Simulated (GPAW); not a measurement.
## Convergence calculation, with input and output: GaNH$_{4}$

- system: GaNH$_{4}$ (GaH2(NH2)), SMILES [H][Ga]([H])[NH2]
- method: C09-vdW/plane waves, RKS, scalar-relativistic datasets (GPAW 26.7.0)

The geometry comes from this level: GFN2-xTB.

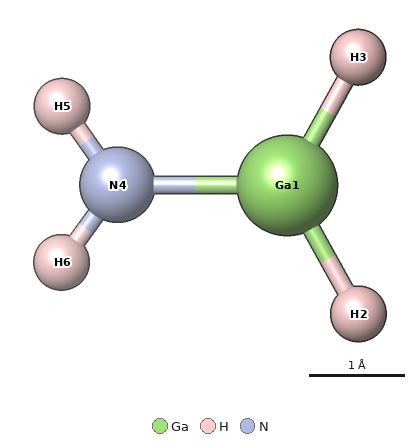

The input geometry (ball-and-stick view, seen on its broad side; atoms are numbered from 1 in the order of the input). Sticks mark near contacts.

The input (run.py)
```python
import numpy as np
from ase.io.zmatrix import parse_zmatrix
from ase.units import Debye
from gpaw import GPAW, PW

atoms = parse_zmatrix("""
Ga
H 1 1.547062
H 1 1.547462 2 121.76168
N 1 1.801507 2 119.18979 3 -179.7491
H 4 1.013258 1 125.57846 2 -179.63535
H 4 1.013902 5 108.44758 1 -178.4638
""")
atoms.center(vacuum=5.0)

energies, dipoles, levels = [], [], []
for ecut in [200, 300, 400, 500, 600, 700, 800]:
    gpaw_calc = GPAW(mode=PW(ecut),
                     xc={"name": "C09-vdW", "backend": "libvdwxc"},
                     maxiter=150,
                     txt=None)
    atoms.calc = gpaw_calc
    energies.append(atoms.get_potential_energy())
    dipoles.append(np.linalg.norm(atoms.get_dipole_moment()) / Debye)
    levels.append(gpaw_calc.get_homo_lumo())
    print(f'ecut = {ecut}: E = {energies[-1]:.4f} eV, dipole = {dipoles[-1]:.3f} D, HOMO = {levels[-1][0]:.3f} eV, {gpaw_calc.get_number_of_iterations()} iterations')
    settled = len(levels) > 1 and abs(levels[-1][0] - levels[-2][0]) < 0.005
    if settled:
        print(f'HOMO settled to 0.005 eV at ecut = {ecut}')
        break
else:
    print('Not settled within the values tried')
```

Run on 1 thread of Arm Neoverse V1, 24 GiB of memory available, shared host.

Run as:
```bash
python3 -u run.py | tee run.out
```

The program's output
```
ecut = 200: E = 19.2973 eV, dipole = 1.026 D, HOMO = -5.860 eV, 10 iterations
ecut = 300: E = 10.8498 eV, dipole = 1.079 D, HOMO = -5.973 eV, 10 iterations
ecut = 400: E = 6.8737 eV, dipole = 1.109 D, HOMO = -6.010 eV, 10 iterations
ecut = 500: E = 5.4245 eV, dipole = 1.121 D, HOMO = -6.023 eV, 10 iterations
ecut = 600: E = 4.9509 eV, dipole = 1.123 D, HOMO = -6.029 eV, 10 iterations
ecut = 700: E = 4.8101 eV, dipole = 1.123 D, HOMO = -6.031 eV, 10 iterations
HOMO settled to 0.005 eV at ecut = 700
```

Key numbers

```json
{"quantity": "outcome", "value": "converged"}
{"quantity": "wall time", "value": "3.4 min"}
{"quantity": "peak memory", "value": "1.9 GiB"}
```
